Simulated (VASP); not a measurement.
# InBi: structure and properties in VASP, part 3 of 6

How well does optB86b-vdW reproduce what experiment finds for InBi? The cell is relaxed first, and properties follow on it. The start is a cell from a database of measured crystal structures.

VASP 6.6.1, plane waves and PAW; the level of theory is named at each step.

Still holding for the runs below: The k-mesh is coarse for a metal.

So far. Step 3 (Relaxing cell and atoms (optB86b-vdW)): It ends with a largest force of 0.005 eV/Å and a pressure of -0.04 GPa. The volume lies -0.1 % from that of the database's start, which holds the thermal and zero-point expansion of its experiment. Step 4 (Density, ELF and potential (optB86b-vdW)): In this run the pressure is -0.04 GPa, small enough to go on.

### Step 5. Band structure (optB86b-vdW)

Level of this step: optB86b-vdW; plane waves and PAW (In_d, Bi_d) (VASP).

Levels along the symmetry lines show where the bands peak and cross; KPOINTS_OPT computes them in the converged potential.

INCAR reads:

```
SYSTEM = InBi
PREC = Accurate
ENCUT = 400
EDIFF = 1E-06
NELM = 100
ISMEAR = 1
SIGMA = 0.2
LREAL = .FALSE.
ALGO = Normal
GGA = MK
AGGAC = 0
LUSE_VDW = .TRUE.
PARAM1 = 0.1234
PARAM2 = 1
LASPH = .TRUE.
NBANDS = 42
LORBIT = 11
LWAVE = .FALSE.
LCHARG = .FALSE.
KPAR = 4
```

POSCAR reads:

```
InBi
1.0
    4.9636114921      0.0000000000      0.0000000000
    0.0000000000      4.9636114921      0.0000000000
    0.0000000000      0.0000000000      4.8454605120
In Bi
2 2
Direct
    0.0000000000      0.0000000000      0.0000000000
    0.5000000000      0.5000000000      0.0000000000
    0.0000000000      0.5000000000      0.4036044969
    0.5000000000      0.0000000000      0.5963955031
```

KPOINTS reads:

```
Automatic mesh
0
Gamma
5 5 5
0 0 0
```

KPOINTS_OPT reads:

```
Line mode
16
Line-mode
Reciprocal
  0.00000000   0.00000000   0.00000000 GAMMA
  0.00000000   0.50000000   0.00000000 X

  0.00000000   0.50000000   0.00000000 X
  0.50000000   0.50000000   0.00000000 M

  0.50000000   0.50000000   0.00000000 M
  0.00000000   0.00000000   0.00000000 GAMMA

  0.00000000   0.00000000   0.00000000 GAMMA
  0.00000000   0.00000000   0.50000000 Z

  0.00000000   0.00000000   0.50000000 Z
  0.00000000   0.50000000   0.50000000 R

  0.00000000   0.50000000   0.50000000 R
  0.50000000   0.50000000   0.50000000 A

  0.50000000   0.50000000   0.50000000 A
  0.00000000   0.00000000   0.50000000 Z

  0.00000000   0.50000000   0.00000000 X
  0.00000000   0.50000000   0.50000000 R

  0.50000000   0.50000000   0.00000000 M
  0.50000000   0.50000000   0.50000000 A
```

The projector-augmented-wave data sets are In_d and Bi_d (PBE family, release 64).

Run with:

```bash
$ mpirun -np 4 vasp_std
```

Log:

```text
[... set-up lines as in an earlier step ...]
 entering main loop
       N       E                     dE             d eps       ncg     rms          rms(c)
DAV:   1     0.597247451292E+03    0.59725E+03   -0.23305E+04  1512   0.146E+03
DAV:   2     0.709633519169E+02   -0.52628E+03   -0.51244E+03  1520   0.429E+02
DAV:   3     0.304318588877E+01   -0.67920E+02   -0.66876E+02  1752   0.171E+02
DAV:   4    -0.257613346455E+00   -0.33008E+01   -0.32940E+01  1762   0.405E+01
DAV:   5    -0.452253100517E+00   -0.19464E+00   -0.19461E+00  2456   0.831E+00    0.285E+00
DAV:   6    -0.402169219806E+00    0.50084E-01   -0.11040E-01  2026   0.347E+00    0.151E+00
DAV:   7    -0.392645652817E+00    0.95236E-02   -0.45310E-02  2070   0.184E+00    0.327E-01
DAV:   8    -0.392850131760E+00   -0.20448E-03   -0.63239E-03  1952   0.700E-01    0.956E-02
DAV:   9    -0.392970504890E+00   -0.12037E-03   -0.43400E-04  2324   0.142E-01    0.340E-02
DAV:  10    -0.392968797873E+00    0.17070E-05   -0.27939E-05  1988   0.391E-02    0.964E-03
DAV:  11    -0.392968584103E+00    0.21377E-06   -0.38732E-06  1424   0.113E-02
   1 F= -.39296858E+00 E0= -.39406960E+00  d E =0.330305E-02
 Start KPOINTS_OPT (optional k-point list driver)
k-point batch [1-18\144]
       N       E                     dE             ncg
DAV:   1     0.308323819885E+04   -0.64082E+04     1528
DAV:   2    -0.634618807491E+04   -0.94294E+04     1520
DAV:   3    -0.757339642618E+04   -0.12272E+04     1748
DAV:   4    -0.763235792781E+04   -0.58962E+02     1726
DAV:   5    -0.763576533965E+04   -0.34074E+01     2368
DAV:   6    -0.763582244474E+04   -0.57105E-01     2224
DAV:   7    -0.763582423381E+04   -0.17891E-02     2312
DAV:   8    -0.763582429414E+04   -0.60326E-04     2234
DAV:   9    -0.763582429588E+04   -0.17371E-05     1268
DAV:  10    -0.763582429628E+04   -0.40057E-06     1026
[...]
k-point batch [127-144\144]
       N       E                     dE             ncg
DAV:   1     0.304746241693E+04   -0.22220E+05     1524
DAV:   2    -0.647440785162E+04   -0.95219E+04     1520
DAV:   3    -0.771173230669E+04   -0.12373E+04     1790
DAV:   4    -0.776873037609E+04   -0.56998E+02     1848
DAV:   5    -0.777180397992E+04   -0.30736E+01     2424
DAV:   6    -0.777184111018E+04   -0.37130E-01     2198
DAV:   7    -0.777184237349E+04   -0.12633E-02     2304
DAV:   8    -0.777184242205E+04   -0.48555E-04     2284
DAV:   9    -0.777184242342E+04   -0.13742E-05     1160
DAV:  10    -0.777184242382E+04   -0.39667E-06     1022
```

The job ended after 83 s (4 MPI ranks of Intel Xeon Platinum 8259CL at 2.50GHz (Skylake/Cascade Lake), shared host; peak memory 1.6 GiB).

Parts of OUTCAR (step 5):

```text
   k-points           NKPTS =     18   k-points in BZ     NKDIM =     18   number of bands    NBANDS=     42

   NELECT =      56.0000    total number of electrons

 E-fermi :   6.7527

 k-point     4 :       0.2000    0.2000    0.0000
  band No.  band energies     occupation
    ...
     24       2.3201      2.00000
     25       4.3645      2.00000
     26       5.5630      2.00000
     27       5.5708      2.00000
     28       6.5151      2.07047
     29       7.9286     -0.00000
     30       8.2840     -0.00000
     31       9.0942     -0.00000
     32       9.8241     -0.00000
     33      10.2966     -0.00000
    ...

Total vdW correction in eV:      9.8608659

  Total       -0.0386159     -0.0386159     -0.0024463      0.0000000     -0.0000000      0.0000000
  in kB       -0.5182588     -0.5182588     -0.0328320      0.0000000     -0.0000000      0.0000000
  external PRESSURE =      -0.3564499 kB  Pullay stress =       0.0000000 kB

 POSITION                                       TOTAL-FORCE (eV/Angst)
 -----------------------------------------------------------------------------------
      0.00000      0.00000      0.00000         0.000000      0.000000      0.000000
      2.48181      2.48181      0.00000         0.000000      0.000000      0.000000
      0.00000      2.48181      1.95565        -0.000000      0.000000     -0.004772
      2.48181      0.00000      2.88981         0.000000      0.000000      0.004772
 -----------------------------------------------------------------------------------
    total drift:                                0.000000     -0.000000     -0.000000

  FREE ENERGIE OF THE ION-ELECTRON SYSTEM (eV)
  ---------------------------------------------------
  free  energy   TOTEN  =        -0.3929685841 eV

  energy  without entropy=       -0.3962716333  energy(sigma->0) =       -0.39406960

Total vdW correction in eV:      9.8608326

[... 12 parts as in an earlier step ...]

[... 4 further parts left out ...]
```

Spin-orbit coupling is off here; with elements this heavy it splits and shifts levels by tenths of an eV or more.

Numbers from this step:

```yaml
bands: 42
pressure: -0.03564 GPa
```

The electronic bands at the labelled points (eV, zero at the Fermi level; # counts the bands kept):

```csv
point,#3,#4,#5,#6,#7,#8,#9,#10
Γ,-3.11,-2.55,-2.01,0.96,1.35,1.35,3.33,3.33
X,-1.58,-1.58,-1.45,-1.45,1.49,1.49,2.95,2.95
M,-0.81,-0.81,0.58,0.58,0.69,0.69,0.89,0.89
Γ,-3.11,-2.55,-2.01,0.96,1.35,1.35,3.33,3.33
Z,-1.74,-1.74,-0.79,-0.79,-0.69,1.23,2.92,3.62
R,-1.08,-1.08,-0.60,-0.60,0.17,0.17,2.08,2.08
A,-3.95,-3.95,-3.44,-3.44,4.28,4.28,5.91,5.91
Z,-1.74,-1.74,-0.79,-0.79,-0.69,1.23,2.92,3.62
jump to X,-1.58,-1.58,-1.45,-1.45,1.49,1.49,2.95,2.95
R,-1.08,-1.08,-0.60,-0.60,0.17,0.17,2.08,2.08
jump to M,-0.81,-0.81,0.58,0.58,0.69,0.69,0.89,0.89
A,-3.95,-3.95,-3.44,-3.44,4.28,4.28,5.91,5.91
```

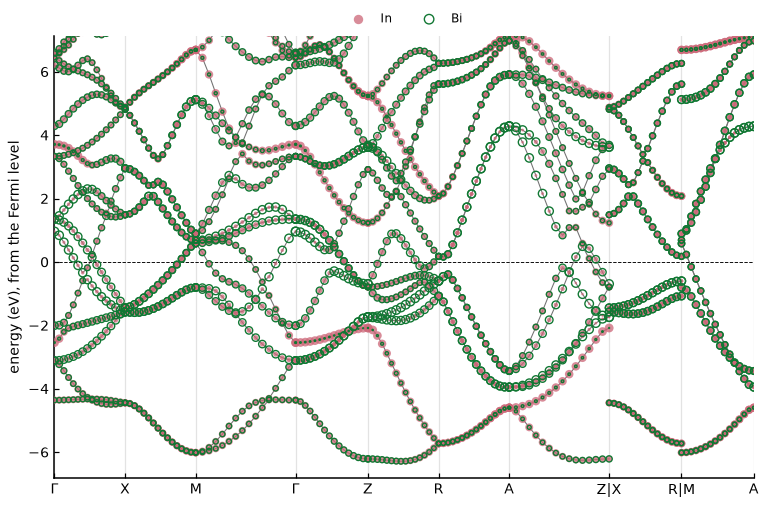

Electronic bands along the path; dots are coloured as in the legend, and their area grows with the weight.

There is no gap at this level.

### Step 6. Total and projected DOS (optB86b-vdW)

Here the states are counted by energy and projected on the atoms. The mesh is finer than in the run before.

INCAR: that of step 5 with these lines changed.

```diff
@@ -5,3 +5,3 @@
 NELM = 100
-ISMEAR = 1
+ISMEAR = -5
 SIGMA = 0.2
@@ -20 +20,2 @@
 KPAR = 4
+NEDOS = 2001
```

POSCAR is that of step 5.

KPOINTS reads:

```
Automatic mesh
0
Gamma
7 7 7
0 0 0
```

Run with:

```bash
$ mpirun -np 4 vasp_std
```

Log:

```text
[... set-up lines as in an earlier step ...]
 entering main loop
       N       E                     dE             d eps       ncg     rms          rms(c)
DAV:   1     0.599142870212E+03    0.59914E+03   -0.23428E+04  3400   0.147E+03
DAV:   2     0.720599991836E+02   -0.52708E+03   -0.51358E+03  3376   0.432E+02
DAV:   3     0.310583050072E+01   -0.68954E+02   -0.68022E+02  3794   0.173E+02
DAV:   4    -0.165153375378E+00   -0.32710E+01   -0.32658E+01  3978   0.408E+01
DAV:   5    -0.360113492157E+00   -0.19496E+00   -0.19497E+00  5390   0.843E+00    0.284E+00
DAV:   6    -0.306064787102E+00    0.54049E-01   -0.12393E-01  4502   0.361E+00    0.154E+00
DAV:   7    -0.296801264607E+00    0.92635E-02   -0.45381E-02  4600   0.178E+00    0.341E-01
DAV:   8    -0.296986225394E+00   -0.18496E-03   -0.56841E-03  4486   0.638E-01    0.122E-01
DAV:   9    -0.297136347516E+00   -0.15012E-03   -0.42428E-04  4800   0.126E-01    0.341E-02
DAV:  10    -0.297139162773E+00   -0.28153E-05   -0.26178E-05  4516   0.381E-02    0.107E-02
DAV:  11    -0.297138817202E+00    0.34557E-06   -0.37070E-06  3068   0.114E-02
   1 F= -.29713882E+00 E0= -.29713882E+00  d E =0.000000E+00
 -----------------------------------------------------------------------------
|                                                                             |
|           W    W    AA    RRRRR   N    N  II  N    N   GGGG   !!!           |
|           W    W   A  A   R    R  NN   N  II  NN   N  G    G  !!!           |
|           W    W  A    A  R    R  N N  N  II  N N  N  G       !!!           |
|           W WW W  AAAAAA  RRRRR   N  N N  II  N  N N  G  GGG   !            |
|           WW  WW  A    A  R   R   N   NN  II  N   NN  G    G                |
|           W    W  A    A  R    R  N    N  II  N    N   GGGG   !!!           |
|                                                                             |
|     Tetrahedron method does not include variations of the Fermi             |
|     occupations, so forces and stress will be inaccurate. We suggest        |
|     using a different smearing scheme ISMEAR = 1 or 2 for metals in         |
|     relaxations.                                                            |
|                                                                             |
 -----------------------------------------------------------------------------
```

Elapsed: 51 s, on 4 MPI ranks; peak memory 1.8 GiB; 3.4 min of CPU time.

From OUTCAR (step 6):

```text
   k-points           NKPTS =     40   k-points in BZ     NKDIM =     40   number of bands    NBANDS=     42

   NELECT =      56.0000    total number of electrons

 E-fermi :   6.9998

 k-point     1 :       0.0000    0.0000    0.0000
  band No.  band energies     occupation
    ...
     23       2.3862      2.00000
     24       3.6478      2.00000
     25       3.6478      2.00000
     26       4.1932      2.00000
     27       4.7497      2.00000
     28       7.7253      0.02242
     29       8.1117      0.00000
     30       8.1117      0.00000
     31      10.0787      0.00000
     32      10.0787      0.00000
    ...

Total vdW correction in eV:      9.8628536

  Total       -0.1155203     -0.1155203      0.3826535      0.0000000      0.0000000      0.0000000
  in kB       -1.5503798     -1.5503798      5.1355341      0.0000000      0.0000000      0.0000000
  external PRESSURE =       0.6782581 kB  Pullay stress =       0.0000000 kB

 POSITION                                       TOTAL-FORCE (eV/Angst)
 -----------------------------------------------------------------------------------
      0.00000      0.00000      0.00000         0.000000     -0.000000      0.000000
      2.48181      2.48181      0.00000         0.000000      0.000000      0.000000
      0.00000      2.48181      1.95565         0.000000     -0.000000     -0.012222
      2.48181      0.00000      2.88981         0.000000     -0.000000      0.012222
 -----------------------------------------------------------------------------------
    total drift:                                0.000000     -0.000000     -0.000000

  FREE ENERGIE OF THE ION-ELECTRON SYSTEM (eV)
  ---------------------------------------------------
  free  energy   TOTEN  =        -0.2971388172 eV

  energy  without entropy=       -0.2971388172  energy(sigma->0) =       -0.29713882

Total vdW correction in eV:      9.8628181

[... 7 parts as in an earlier step ...]

[... 9 further parts left out ...]
```

With tetrahedra the forces and stress of a metal are not exact derivatives of the energy.

This step gave:

```
irreducible k-points   : 40
free energy (TOTEN)    : -0.2971 eV
Fermi energy           : 7.000 eV
pressure               : 0.06783 GPa
DOS at the Fermi level : 0.7855 states/eV/cell
```

The density of states has structure finer than the step of the table below, so its rows give means over 1 eV, whole bins alone (the curve runs from -12.0 to 3.83 eV). Peaks (eV: height): total -10.5: 3.84, -1.2: 3.62, 2.8: 3.74, 3.3: 3.93; Bi p -1.7: 0.970, -1.2: 1.02, -0.6: 1.09, 2.8: 0.812; In p 1.7: 0.392, 2.3: 0.520, 2.8: 0.708, 3.3: 0.889; In s -5.7: 1.00, -5.2: 0.998, -1.7: 0.311, -1.2: 0.327; Bi s -11.2: 1.24, -10.5: 2.68.

States under -12.0 eV and over 3.8 eV are left out. Density of states against energy, zero at the Fermi level; means over each step; values in states/eV/cell:

```csv
energy (eV),total,Bi p,In p,In s,Bi s,Bi d,In d
-11,2.02,0.00905,0.0231,0.0368,1.33,0.00143,0.0407
-10,1.45,0.00748,0.0135,0.0272,1.03,9.7e-4,0.0297
-9,0,0,0,0,0,0,0
-8,0,0,0,0,0,0,0
-7,0.0125,0.00115,8.4e-5,0.00395,0.00152,1.8e-5,4.7e-5
-6,1.56,0.166,0.0213,0.543,0.0891,0.00562,0.00884
-5,1.97,0.193,0.0437,0.730,0.122,0.0112,0.00939
-4,0.646,0.112,0.0476,0.140,0.0110,0.00412,0.00253
-3,1.71,0.441,0.192,0.0771,0.0215,0.0102,0.0124
-2,2.68,0.739,0.268,0.181,0.0437,0.0180,0.0288
-1,2.63,0.765,0.273,0.180,0.0547,0.0232,0.0363
0,1.42,0.427,0.165,0.0971,0.0254,0.0170,0.0190
1,2.04,0.567,0.204,0.210,0.0422,0.0341,0.0280
2,2.48,0.583,0.358,0.124,0.0371,0.0632,0.0412
3,3.16,0.650,0.621,0.0803,0.0286,0.0869,0.0545
```

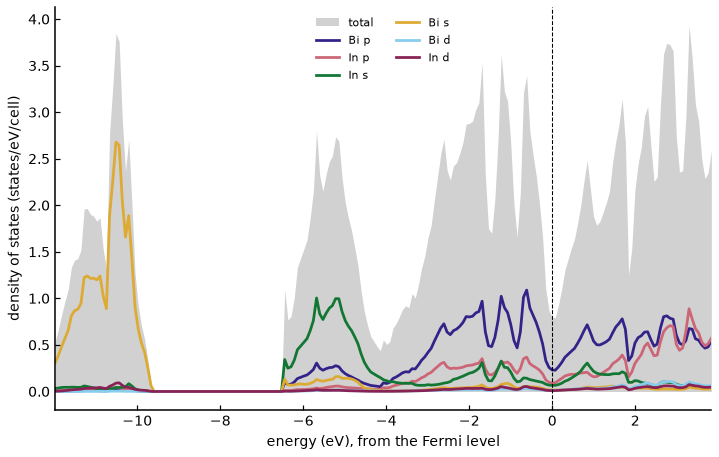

Density of states against energy.

The finer mesh and the other smearing move the Fermi level by +0.25 eV from the 5×5×5 run, one measure of the sampling error in the zero of the bands above. Of the states within 0.3 eV of the Fermi level, the largest shares in the PAW spheres are Bi p 29 %, In p 12 % and In s 7 %. The rest lies in smaller channels or between the spheres.

[end of part 3 of 6]

[Lines on the potential files, build, host, timing and source positions are cut from VASP's logs without a mark.]

[Logs are printed without paths, hosts, clocks, repeated set-up lines and the standing remarks that a program may print on its own settings, such as how far it seeks lower states.]

[Hosts, paths, dates, database ids (printed as entryN), source tags and the programs' standing remarks are cut or masked in the printed files.]

[A measured line is paired with the nearest computed mode of its activity, which favours agreement.]

[In band tables of VASP the shares of atoms and orbitals are scaled to a sum of 1 inside the atoms' spheres.]
